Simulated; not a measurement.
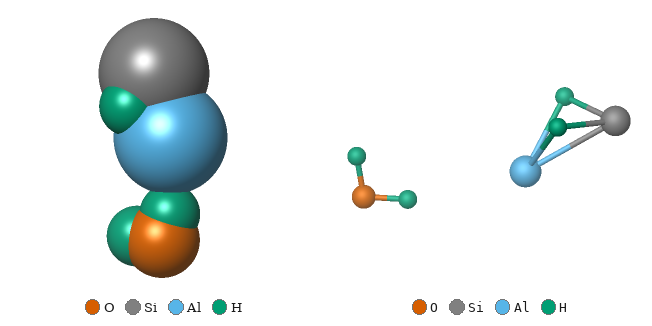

The same structure drawn twice, from different directions.

The species has charge −1 and is a spin singlet. The geometry was computed by an optimisation with PBE0-D4/def2-TZVPD. No frequency run is at hand to confirm it as a minimum.

Identify the structure.

Formula AlH₄OSi⁻. Judged by distances it falls into 2 fragments: H2O, AlH2Si. Coordination: 1 O bent; 1 Si trigonal pyramidal; 1 Al trigonal pyramidal.

Time and hardware: the PBE0-D4/def2-TZVPD run behind this (7 atoms in its input) needed 2.3 min of wall time on 2 threads of Arm Neoverse V2. The host was shared, and the program was a development build.
